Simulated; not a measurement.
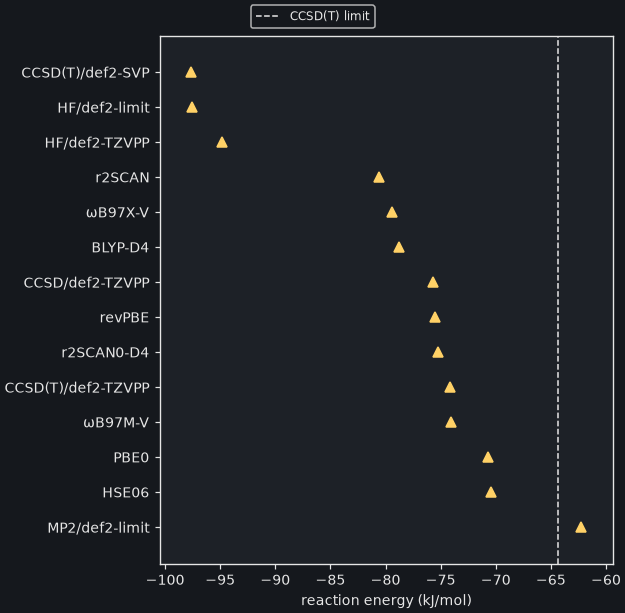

Electronic reaction energy of CH₃FGaI ([CH3][Ga]([F])[I]) + HF (F) → GaIF₂ ([F][Ga]([F])[I]) + CH₄ (C) (SMILES in brackets) at several levels (functionals in def2-TZVPP unless a basis is named), isolated molecules at PBE0-D4 triple-zeta geometries, minima by their frequencies, no zero-point or thermal terms. The line is frozen-core CCSD(T) at the basis limit (MP2 extrapolated from triple and quadruple zeta, plus CCSD(T) less MP2 in a smaller set). No dispersion term is added to r2SCAN, revPBE, PBE0 and HSE06. The distance of CCSD(T)/def2-SVP, CCSD/def2-TZVPP and CCSD(T)/def2-TZVPP to the limit includes basis error. Core potentials past Kr. The limit lies 9.7 kJ/mol from CCSD(T)/def2-TZVPP, so the line itself is uncertain by a part of that.

Q: Which level comes closest to the line (CCSD(T) limit), and which misses most?

A: Closest MP2/def2-limit (−62.2 kJ/mol), against −64.4 kJ/mol; farthest CCSD(T)/def2-SVP (−97.6 kJ/mol).

Q: Give the values.

A:
| level | kJ/mol | less CCSD(T) limit |
| --- | --- | --- |
| CCSD(T)/def2-SVP | −97.6 | −33.3 |
| HF/def2-limit | −97.6 | −33.2 |
| HF/def2-TZVPP | −94.8 | −30.4 |
| r2SCAN | −80.6 | −16.3 |
| ωB97X-V | −79.4 | −15.0 |
| BLYP-D4 | −78.8 | −14.4 |
| CCSD/def2-TZVPP | −75.7 | −11.4 |
| revPBE | −75.5 | −11.1 |
| r2SCAN0-D4 | −75.3 | −10.9 |
| CCSD(T)/def2-TZVPP | −74.1 | −9.7 |
| ωB97M-V | −74.1 | −9.7 |
| PBE0 | −70.7 | −6.3 |
| HSE06 | −70.4 | −6.1 |
| MP2/def2-limit | −62.2 | 2.1 |
| CCSD(T) limit | −64.4 | 0.0 |

Caveats: no scalar relativity up to krypton; outer-core shells are correlated without core-valence functions, which makes the correlated values less sure; spin-orbit coupling is left out, and with I it can shift these values.
